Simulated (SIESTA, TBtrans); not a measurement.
# 1,10-decanedithiolate between adatoms on two Au(111) faces, 3 x 3 cell: electron transport, part 2 of 2

Aim: how much does the transmission of 1,10-decanedithiolate between adatoms on two Au(111) faces, 3 x 3 cell hang on the level of theory, and what does each level cost? The current runs along the third cell vector; the first and last atoms are layers of the leads.

SIESTA 5.4.2 and TBtrans 5.4.2; PBE, numerical atomic orbitals (DZP), PseudoDojo norm-conserving files converted to PSML; other levels are named step by step (the session's first sound run).

So far. Step 2 (The electrode): SIESTA lists orbital radii in bohr. The longest on the lead's atoms, 6.13 bohr, is 3.24 Å, so two such orbitals overlap up to 6.49 Å; the nearest atoms of layers two apart are 9.78 Å apart. The projectors of the pseudopotentials let the Hamiltonian reach a little farther than the overlap. Step 3 (Self-consistent junction, 0 V, case PBE, DZP): This run is periodic; the leads' self-energies come in only at the next step.

### Step 4. Transmission at zero bias, case PBE, DZP

This step: PBE, numerical atomic orbitals (DZP), PseudoDojo norm-conserving files converted to PSML; Hamiltonian of the periodic cell between leads' self-energies (TBtrans 5.4.2).

With the Hamiltonian fixed, the transmission follows on an energy grid along the real axis; no further self-consistency is needed.

TBT.fdf

```
TS.Voltage 0 eV
TBT.HS DEV.TSHS
%block TBT.k
  4 0 0 0.0
  0 4 0 0.0
  0 0 1 0.0
%endblock TBT.k
%block TBT.Contour.line
  from -1.02 eV to 1.02 eV
  delta 0.04 eV
  method mid-rule
%endblock TBT.Contour.line
TBT.T.Bulk true
TBT.DOS.Gf true
TBT.T.Eig 3
TBT.Elecs.Eta 0.0001 eV
%include DEV.fdf
```

Run with:

```console
OMP_NUM_THREADS=1 mpirun -n 4 tbtrans TBT.fdf > dzp.tbt0.out
```

The log of the run:

```text
[set-up: chosen lines alone; mixer, timer, moment and ruler lines and repeats of a warning are left out throughout]
                           *  WELCOME TO TBtrans  *
reinit: Reading from file TBT.fdf
reinit: System Label: DEV
tbt: Number of transport k-points = 10
tbt: Electronic temperature (reference)             =  300.0000 K
tbt: No applied bias
tbt:           >> Electrodes <<
tbt: >> Left
tbt:   Chemical shift                               =    0.000000 eV
tbt:   Electronic temperature                       =  300.000000 K
tbt:   Electrode self-energy imaginary Eta          =  0.1000E-03 eV
tbt: >> Right
tbt:   Chemical shift                               =    0.000000 eV
tbt:   Electronic temperature                       =  300.000000 K
tbt:   Electrode self-energy imaginary Eta          =  0.1000E-03 eV
ts:              >> TBtrans contour <<
 Left principal cell is perfect!
 Right principal cell is perfect!
Region (52): [A]-device
  [ 28 -- 79 ]
  [ 1 -- 27 ]
  [ 28 -- 35 ]
  [ 80 -- 106 ]
  [ 62 -- 79 ]
Region (5): [TRI] device region
tbt: [memory] sum of electrode and sparse: 53.346 MB
tbt: Estimated file size of DEV.TBT.nc: 3.260 MB
[...]
Currents (ensure entire Fermi function window):
Left -> Right, V [V] / I [A]:  0.00000     V /  0.00000     A
Left -> Right, V [V] / P [W]:  0.00000     V /  0.00000     W
```

Wall time 29 min (4 MPI ranks of Arm Neoverse V1, shared host); peak memory 0.65 GiB.

This step gave:

```
transmission at the Fermi level : 2.16e-6
open channels of the lead       : 7.685
conductance                     : 2.42e-6 G₀
thermopower                     : 70.71 μV/K
```

One spin. Table of transmission by energy, zero at the Fermi level:

| energy (eV) | transmission |
| --- | --- |
| -1.000 | 2.4e-5 |
| -0.920 | 1.5e-5 |
| -0.800 | 7.2e-6 |
| -0.720 | 4.9e-6 |
| -0.600 | 3.7e-6 |
| -0.520 | 3.9e-6 |
| -0.400 | 7.0e-6 |
| -0.320 | 1.8e-5 |
| -0.240 | 3.8e-5 |
| -0.200 | 2.4e-5 |
| -0.120 | 7.0e-6 |
| 0.000 | 2.2e-6 |
| 0.120 | 9.4e-7 |
| 0.200 | 6.2e-7 |
| 0.320 | 4.2e-7 |
| 0.400 | 6.0e-7 |
| 0.480 | 3.6e-7 |
| 0.600 | 2.0e-7 |
| 0.720 | 1.5e-7 |
| 0.800 | 1.3e-7 |
| 0.880 | 1.1e-7 |
| 1.000 | 1.0e-7 |

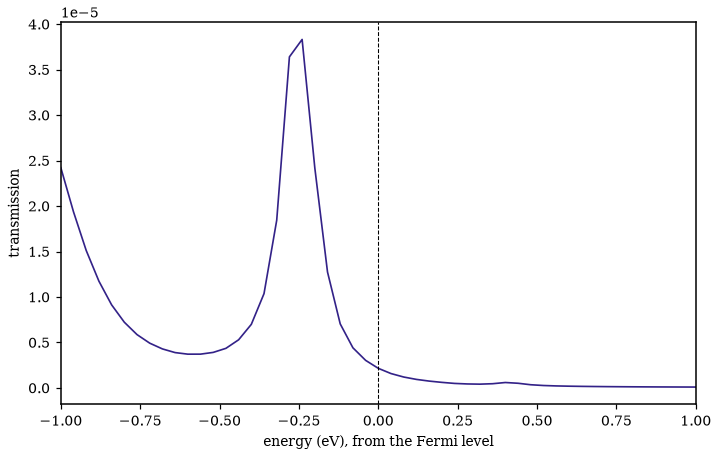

Transmission against energy.

At the mean Fermi level; k in fractions of b1, b2. Transmission by k:

| k1 | k2 | weight | t |
| --- | --- | --- | --- |
| -0.25 | -9.19e-18 | 0.125 | 2.27e-6 |
| 0 | 0 | 0.0625 | 4.24e-6 |
| 0.5 | 1.84e-17 | 0.0625 | 1.59e-6 |
| -0.25 | 0.25 | 0.125 | 2.04e-6 |
| 0 | 0.25 | 0.125 | 2.34e-6 |
| 0.25 | 0.25 | 0.125 | 2.27e-6 |
| 0.5 | 0.25 | 0.125 | 1.71e-6 |
| -0.25 | 0.5 | 0.125 | 1.99e-6 |
| 0 | 0.5 | 0.0625 | 2.01e-6 |
| 0.5 | 0.5 | 0.0625 | 1.45e-6 |

One spin. The open channels of the lead by energy, zero at the Fermi level:

| energy (eV) | open channels of the lead |
| --- | --- |
| -1.000 | 5.69 |
| -0.800 | 5.69 |
| -0.600 | 5.81 |
| -0.400 | 6.56 |
| -0.200 | 7.68 |
| 0.000 | 7.68 |
| 0.200 | 7.68 |
| 0.400 | 7.31 |
| 0.600 | 7.31 |
| 0.800 | 7.31 |
| 1.000 | 7.31 |

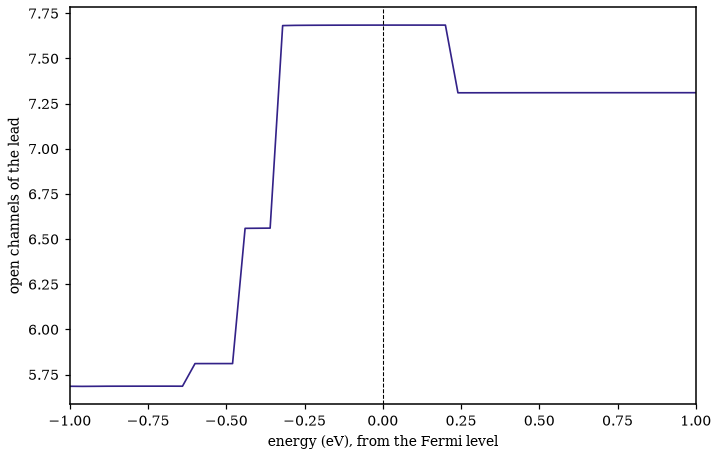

Open channels of the lead against energy.

The eigenchannel transmission by energy, zero at the Fermi level:

| energy (eV) | channel 1 | channel 2 |
| --- | --- | --- |
| -1.000 | 2.4e-5 | 2.6e-7 |
| -0.920 | 1.5e-5 | 3.4e-7 |
| -0.800 | 6.8e-6 | 4.8e-7 |
| -0.720 | 4.4e-6 | 5.8e-7 |
| -0.600 | 3.0e-6 | 7.7e-7 |
| -0.520 | 2.9e-6 | 1.0e-6 |
| -0.400 | 4.7e-6 | 2.3e-6 |
| -0.320 | 1.3e-5 | 5.1e-6 |
| -0.200 | 2.0e-5 | 4.2e-6 |
| -0.120 | 5.4e-6 | 1.6e-6 |
| 0.000 | 1.6e-6 | 5.7e-7 |
| 0.120 | 6.8e-7 | 2.6e-7 |
| 0.200 | 4.5e-7 | 1.7e-7 |
| 0.320 | 3.1e-7 | 1.1e-7 |
| 0.400 | 5.1e-7 | 9.2e-8 |
| 0.480 | 2.8e-7 | 7.1e-8 |
| 0.600 | 1.5e-7 | 4.9e-8 |
| 0.720 | 1.1e-7 | 3.8e-8 |
| 0.800 | 9.5e-8 | 3.3e-8 |
| 0.880 | 8.4e-8 | 3.0e-8 |
| 1.000 | 7.3e-8 | 2.7e-8 |

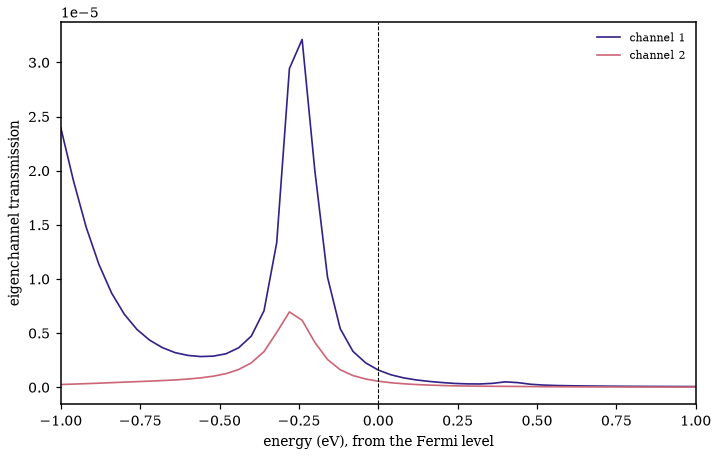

Eigenchannel transmission, plotted against energy.

The conductance is 2.4e-6 G0. That is a thermal mean; T at the Fermi level itself gives 2.2e-6 G0. The largest eigenchannels at the Fermi level pass 1.6e-6 and 5.7e-7 (means over the transverse mesh). The thermopower is positive, since T(E) falls through the Fermi level. By hand: With G0 = 2e²/h = 77.48 µS, G = 2.4e-6 × 77.48 µS = 1.9e-4 µS, a resistance of 5.33 GΩ a cell. Mott's formula S = −(π²k²T/3e) d ln T/dE has the factor 7.33 µV/K × eV at 300 K; T(−0.05 eV) = 3.38e-6 and T(+0.05 eV) = 1.49e-6 give a slope of -8.20 per eV and S ≈ 60.1 µV/K, against 70.7 from the full integral.

### Step 5. The junction at zero bias, case basis SZP

This step: PBE, numerical atomic orbitals (SZP), PseudoDojo norm-conserving files converted to PSML; periodic run of the junction (SIESTA 5.4.2).

Changed here: basis SZP. A smaller basis is cheaper as a rule and a larger one more complete; the conductance shows what that is worth. The electrode was run again at this level first.

DEV.fdf

```
SystemLabel DEV
NumberOfAtoms 106
NumberOfSpecies 4
%block ChemicalSpeciesLabel
  1 79 Au
  2 16 S
  3 1 H
  4 6 C
%endblock ChemicalSpeciesLabel
LatticeConstant 1.0 Ang
%block LatticeVectors
  8.845906 0.000000 0.000000
  4.422953 7.660779 0.000000
  0.000000 0.000000 37.473557
%endblock LatticeVectors
AtomicCoordinatesFormat Ang
%block AtomicCoordinatesAndAtomicSpecies
  0.000000 0.000000 1.203775 1
  1.474318 2.553593 1.203775 1
  2.948635 5.107186 1.203775 1
  2.948635 0.000000 1.203775 1
  4.422953 2.553593 1.203775 1
  5.897271 5.107186 1.203775 1
  5.897271 0.000000 1.203775 1
  7.371588 2.553593 1.203775 1
  8.845906 5.107186 1.203775 1
  1.474318 0.851198 3.611326 1
  2.948635 3.404791 3.611326 1
  4.422953 5.958384 3.611326 1
  4.422953 0.851198 3.611326 1
  5.897271 3.404791 3.611326 1
  7.371588 5.958384 3.611326 1
  7.371588 0.851198 3.611326 1
  8.845906 3.404791 3.611326 1
  10.320223 5.958384 3.611326 1
  2.948635 1.702395 6.018877 1
  4.422953 4.255988 6.018877 1
  5.897271 6.809581 6.018877 1
  5.897271 1.702395 6.018877 1
  7.371588 4.255988 6.018877 1
  8.845906 6.809581 6.018877 1
  8.845906 1.702395 6.018877 1
  10.320223 4.255988 6.018877 1
  11.794541 6.809581 6.018877 1
  4.422953 2.553593 8.185672 1
  3.810651 0.968215 9.808644 2
  2.128798 2.110129 11.080847 3
[... 70 atom lines left out ...]
  5.897271 1.702395 36.269782 1
  7.371588 4.255988 36.269782 1
  8.845906 6.809581 36.269782 1
  8.845906 1.702395 36.269782 1
  10.320223 4.255988 36.269782 1
  11.794541 6.809581 36.269782 1
%endblock AtomicCoordinatesAndAtomicSpecies
XC.Functional GGA
XC.Authors PBE
PAO.BasisSize SZP
PAO.EnergyShift 0.01 Ry
PAO.SplitNorm 0.15
Mesh.Cutoff 300 Ry
ElectronicTemperature 300 K
Spin non-polarized
MaxSCFIterations 200
SCF.MustConverge true
SCF.DM.Tolerance 0.0001
SCF.H.Tolerance 0.001 eV
SCF.Mixer.Method Pulay
SCF.Mixer.Weight 0.05
SCF.Mixer.History 10
WriteMullikenPop 1
%block kgrid.MonkhorstPack
  4 0 0 0.0
  0 4 0 0.0
  0 0 2 0.0
%endblock kgrid.MonkhorstPack
%block TS.Elecs
  Left
  Right
%endblock TS.Elecs
%block TS.Elec.Left
  HS ELEC.TSHS
  chemical-potential Left
  semi-inf-direction -A3
  electrode-position 1
  bulk false
  Eta 0.0001 eV
  Out-of-core true
  tbt.Out-of-core false
%endblock TS.Elec.Left
%block TS.Elec.Right
  HS ELEC.TSHS
  chemical-potential Right
  semi-inf-direction +A3
  electrode-position end -1
  bulk false
  Eta 0.0001 eV
  Out-of-core true
  tbt.Out-of-core false
%endblock TS.Elec.Right
%block TS.ChemPots
  Left
  Right
%endblock TS.ChemPots
%block TS.ChemPot.Left
  mu V/2
  contour.eq
    begin
      C-Left
      T-Left
    end
%endblock TS.ChemPot.Left
%block TS.Contour.C-Left
  part circle
  from -130.0 eV + V/2 to -10 kT + V/2
  points 40
  method g-legendre
%endblock TS.Contour.C-Left
%block TS.Contour.T-Left
  part tail
  from prev to inf
  points 10
  method g-fermi
%endblock TS.Contour.T-Left
%block TS.ChemPot.Right
  mu -V/2
  contour.eq
    begin
      C-Right
      T-Right
    end
%endblock TS.ChemPot.Right
%block TS.Contour.C-Right
  part circle
  from -130.0 eV - V/2 to -10 kT - V/2
  points 40
  method g-legendre
%endblock TS.Contour.C-Right
%block TS.Contour.T-Right
  part tail
  from prev to inf
  points 10
  method g-fermi
%endblock TS.Contour.T-Right
TS.Elecs.Neglect.Principal true
TS.Contours.Eq.Pole 2.5 eV
%block TS.Contours.nEq
  neq
%endblock TS.Contours.nEq
%block TS.Contour.nEq.neq
  part line
  from -|V|/2 - 5 kT to |V|/2 + 5 kT
  delta 0.02 eV
  method mid-rule
%endblock TS.Contour.nEq.neq
SaveElectrostaticPotential true
DM.UseSaveDM true
SolutionMethod diagon
TS.HS.Save true
```

Run with:

```console
OMP_NUM_THREADS=1 mpirun -n 4 siesta DEV.fdf > szp.scf0.out
```

The log of the run:

```text
[...]
initatomlists: Number of atoms, orbitals, and projectors:    106  1150  2066
siesta: k-grid: Number of k-points = 23
Attempting to read DM from file... Failed...
InitMesh: MESH = 80 x 80 x 400 = 2560000
[...]
iscf     Eharris(eV)        E_KS(eV)     FreeEng(eV)     dDmax    Ef(eV) dHmax(eV)
[...]
scf:   25  -300821.073303  -300821.073301  -300821.139593  0.000081 -2.991596  0.002909
   scf:   26  -300821.073286  -300821.073294  -300821.139600  0.000096 -2.991452  0.001582
   scf:   27  -300821.073290  -300821.073292  -300821.139601  0.000023 -2.991381  0.001568
   scf:   28  -300821.073285  -300821.073288  -300821.139602  0.000033 -2.991202  0.000603
[...]
SCF Convergence by DM+H criterion
max |DM_out - DM_in|         :     0.0000331411
max |H_out - H_in|      (eV) :     0.0006032837
SCF cycle converged after 28 iterations
siesta:         Total = -300821.073288
siesta:         Fermi =      -2.991202
dhscf: Vacuum level (max, mean) =    1.732878    1.372195 eV
Job completed
```

The job ended after 20 min (4 MPI ranks; peak memory 1.5 GiB).

This step gave:

```
free energy  : -300821.1396 eV
Fermi energy : -2.991 eV
orbitals     : 1150
```

The largest force on an atom between the electrode layers is 2.2 eV/Å, so this geometry lies well off its minimum at this level.

### Step 6. T(E) at 0 V, case basis SZP

This step: PBE, numerical atomic orbitals (SZP), PseudoDojo norm-conserving files converted to PSML; Hamiltonian of the periodic cell between leads' self-energies (TBtrans 5.4.2).

TBT.fdf is that of step 4.

Run with:

```console
OMP_NUM_THREADS=1 mpirun -n 4 tbtrans TBT.fdf > szp.tbt0.out
```

The log of the run:

```text
[set-up: chosen lines alone; mixer, timer, moment and ruler lines and repeats of a warning are left out throughout]
                           *  WELCOME TO TBtrans  *
reinit: Reading from file TBT.fdf
reinit: System Label: DEV
tbt: Number of transport k-points = 10
tbt: Electronic temperature (reference)             =  300.0000 K
tbt: No applied bias
tbt:           >> Electrodes <<
tbt: >> Left
tbt:   Chemical shift                               =    0.000000 eV
tbt:   Electronic temperature                       =  300.000000 K
[...]
tbt:   Electronic temperature                       =  300.000000 K
tbt:   Electrode self-energy imaginary Eta          =  0.1000E-03 eV
ts:              >> TBtrans contour <<
 Left principal cell is perfect!
 Right principal cell is perfect!
Region (52): [A]-device
  [ 28 -- 79 ]
  [ 1 -- 27 ]
  [ 28 -- 35 ]
  [ 80 -- 106 ]
  [ 62 -- 79 ]
Region (5): [TRI] device region
tbt: [memory] sum of electrode and sparse: 28.811 MB
tbt: Estimated file size of DEV.TBT.nc: 2.262 MB
[...]
Currents (ensure entire Fermi function window):
Left -> Right, V [V] / I [A]:  0.00000     V /  0.00000     A
Left -> Right, V [V] / P [W]:  0.00000     V /  0.00000     W
```

Elapsed: 9.5 min, on 4 MPI ranks; peak memory 0.41 GiB.

This step gave:

```
transmission at the Fermi level : 6.81e-7
conductance                     : 7.75e-7 G₀
thermopower                     : 77.73 μV/K
```

One spin. The transmission by energy, zero at the Fermi level:

| energy (eV) | transmission |
| --- | --- |
| -1.000 | 2.3e-6 |
| -0.880 | 1.6e-6 |
| -0.760 | 1.1e-6 |
| -0.640 | 9.9e-7 |
| -0.520 | 1.3e-6 |
| -0.400 | 4.5e-6 |
| -0.280 | 5.3e-5 |
| -0.160 | 4.6e-6 |
| -0.040 | 9.5e-7 |
| 0.000 | 6.8e-7 |
| 0.040 | 5.1e-7 |
| 0.160 | 2.5e-7 |
| 0.280 | 1.8e-7 |
| 0.400 | 2.2e-7 |
| 0.520 | 1.1e-7 |
| 0.640 | 7.9e-8 |
| 0.760 | 6.5e-8 |
| 0.880 | 5.8e-8 |
| 1.000 | 5.4e-8 |

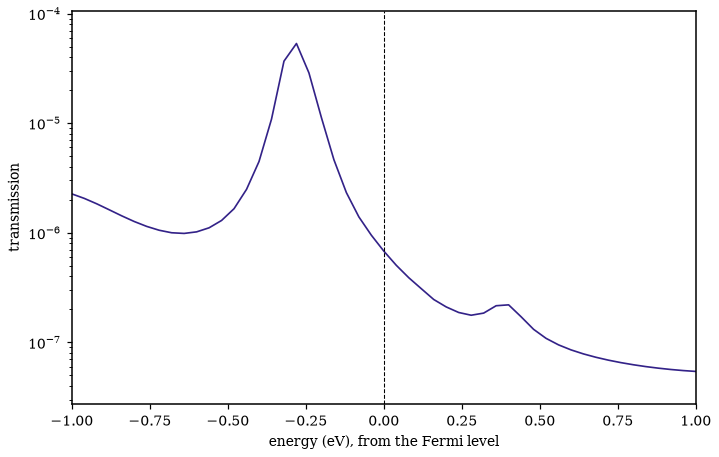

Transmission, plotted against energy.

The conductance is 7.8e-7 G0, 0.32 times that of the case PBE, DZP. That is a thermal mean; T at the Fermi level itself gives 6.8e-7 G0. The largest eigenchannels at the Fermi level pass 5.4e-7 and 1.4e-7 (means over the transverse mesh). The thermopower is positive, since T(E) falls through the Fermi level.

### Step 7. Levels compared

This step: transmission of one junction over levels of basis, functional and code, with cost (SIESTA post-processed).

The levels are set side by side. They share one geometry, unless a row names other leads, so they differ by the settings that each row names.

Times from shared hosts. Ladder, by row:

| level | program | T at E_F, sum over listed spins | conductance (G0) | r.m.s. of T(E) from the first row | core-minutes, all zero-bias steps |
| --- | --- | --- | --- | --- | --- |
| PBE, DZP | TBtrans | 2.16e-6 | 2.42e-6 | 0 | 340.7 |
| basis SZP | TBtrans | 6.81e-7 | 7.75e-7 | 6.63e-6 | 123.7 |

1e-10 stands for smaller values and for energies where a level's lead has no channel. Transmission against energy, zero at the Fermi level:

| energy (eV) | PBE, DZP | basis SZP |
| --- | --- | --- |
| -1.000 | 2.4e-5 | 2.3e-6 |
| -0.880 | 1.2e-5 | 1.6e-6 |
| -0.760 | 5.9e-6 | 1.1e-6 |
| -0.640 | 3.9e-6 | 9.9e-7 |
| -0.520 | 3.9e-6 | 1.3e-6 |
| -0.400 | 7.0e-6 | 4.5e-6 |
| -0.280 | 3.6e-5 | 5.3e-5 |
| -0.240 | 3.8e-5 | 2.9e-5 |
| -0.160 | 1.3e-5 | 4.6e-6 |
| -0.040 | 3.0e-6 | 9.5e-7 |
| 0.000 | 2.2e-6 | 6.8e-7 |
| 0.040 | 1.6e-6 | 5.1e-7 |
| 0.160 | 7.6e-7 | 2.5e-7 |
| 0.280 | 4.4e-7 | 1.8e-7 |
| 0.400 | 6.0e-7 | 2.2e-7 |
| 0.520 | 2.7e-7 | 1.1e-7 |
| 0.640 | 1.8e-7 | 7.9e-8 |
| 0.760 | 1.4e-7 | 6.5e-8 |
| 0.880 | 1.1e-7 | 5.8e-8 |
| 1.000 | 1.0e-7 | 5.4e-8 |

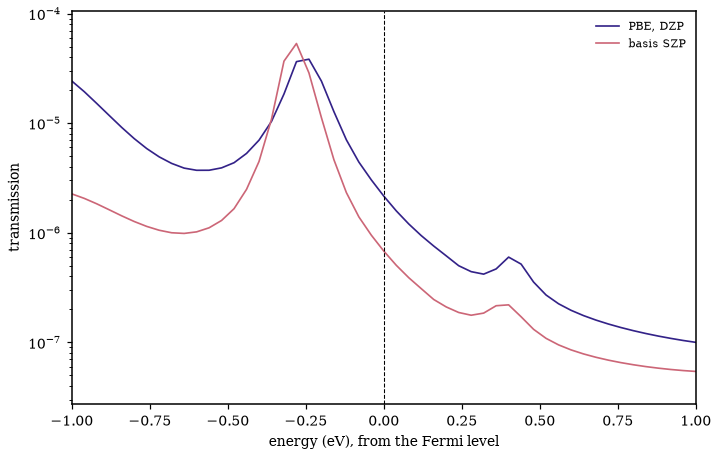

Transmission, plotted against energy.

### Step 8. Outcome

```json
{
 "conductance, PBE, DZP": "2.4e-6 G₀",
 "conductance, basis SZP": "7.8e-7 G₀"
}
```

The conductance is 2.4e-6 G0 by PBE, DZP and spans 7.8e-7 (basis SZP) to 2.4e-6 G0 (PBE, DZP) over the 2 levels of the ladder counted here; side tests aren't counted. So the choice decides the result. Among rungs that give a conductance the cost spans 124 to 341 core-minutes on shared hosts, where costs within about 30 % count as alike and the number of cycles enters too; no other level comes within 10 % of the conductance by PBE, DZP. The geometry stands as built, unrelaxed; at zero bias the first case bears forces up to 1.3 eV/Å on atoms away from the electrode layers. Semilocal functionals misplace molecular levels, as a rule towards the Fermi level. The lower face lies in the electrode layer itself, so the junction's own Hamiltonian is kept there and the leads enter by their self-energies alone. The chain is not all-trans: it holds at least one gauche torsion along the backbone. The transverse mesh and the energy step were not refined, so the conductance is not shown to be converged. Spin-orbit coupling is left out. Of the session's 7 records, 1 is not shown: repeated electrode runs and relaxations, cycles of the same form as earlier ones, some side tests of settings, or summaries that rest on unsound runs.

[Logs are printed without paths, hosts, clocks, repeated set-up lines and the standing remarks that a program may print on its own settings, such as how far it seeks lower states.]

[Hosts, paths, dates, database ids (printed as entryN), source tags and the programs' standing remarks are cut or masked in the printed files.]

[The hand estimate by Mott's formula is printed only where it lies within 25 % of the full integral.]
